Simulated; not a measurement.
## SiNH₂F: single-point calculation

System: SiNH₂F.
Method: r2SCAN/def2-SVP, RKS.

The geometry was optimised with PBE0/def2-SVP.

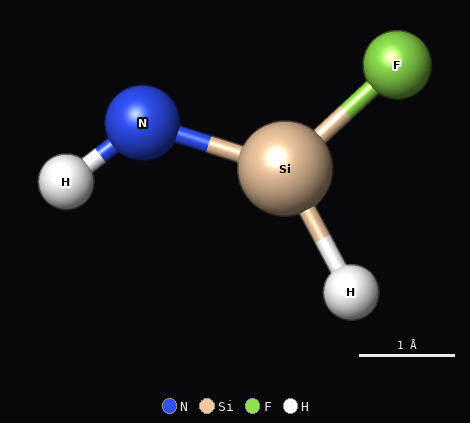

Fig. 1: The input geometry (ball-and-stick view, seen on its broad side). Bond lengths as drawn: F–Si 1.61 Å, H–N 1.01 Å, H–Si 1.48 Å and N–Si 1.58 Å.

## The input
```yaml
crystal:
  periodic: [false, false, false]
  atoms:
    - {symbol: "N", position_ang: [-0.607009, 0.256872, 0.761750]}
    - {symbol: Si, position_ang: [0.354646, 1.142234, -0.127899]}
    - {symbol: F, position_ang: [-0.117067, 1.580358, -1.600966]}
    - {symbol: H, position_ang: [-0.389820, -0.062976, 1.699708]}
    - {symbol: H, position_ang: [1.701151, 1.740511, 0.029907]}
basis:
  gaussian:
    orbitals: def2-SVP
hamiltonian:
  xc: r2scan
```

Launched with:
```bash
dft run run.yaml --threads 1 --pin off --max-ram 3480MiB --events-out events.jsonl --progress --plain --runs-dir runs
```

## Log
```
Functional definition: r2SCAN
  name "r2SCAN"
  parameter k0 = 0.174
  parameter k1 = 0.065
  parameter a1 = 4.9479
  exchange = r2scan_x(k0 = k0, k1 = k1, a1 = a1)
  correlation = r2scan_c
632 factors; their error is unknown
mean field evaluation 1: about -12098.2799 eV, gradient 7.0e1 eV
mean field evaluation 2: about -12031.1341 eV, gradient 1.4e2 eV
mean field evaluation 4: about -12108.1715 eV, gradient 2.1e1 eV
mean field evaluation 8: about -12108.8533 eV, gradient 7.7e-2 eV
mean field evaluation 16: about -12108.8076 eV, gradient 1.9e-5 eV
mean field -12108.80756784 eV, -444.9904704736 hartree, gradient 1.9e-5 eV, S^2 0.000000; 0 other end points of the search recorded, 0 dependent functions left out
reference -12108.80757499 eV, -444.9904707364 hartree; 16, 16 occupied and 40, 40 virtual orbitals, 632 factors
Total energy: -12108.80757499 eV, -444.9904707364 hartree
```

## Results in brief

```csv
quantity,value
outcome,converged
total energy,−444.990471 hartree
basis functions,56
SCF solution under orbital rotations,stable
hardware,"1 thread of Arm Neoverse V2, 128 GiB of memory available, shared host"
wall time,1.8 s
peak memory,0.093 GiB
```
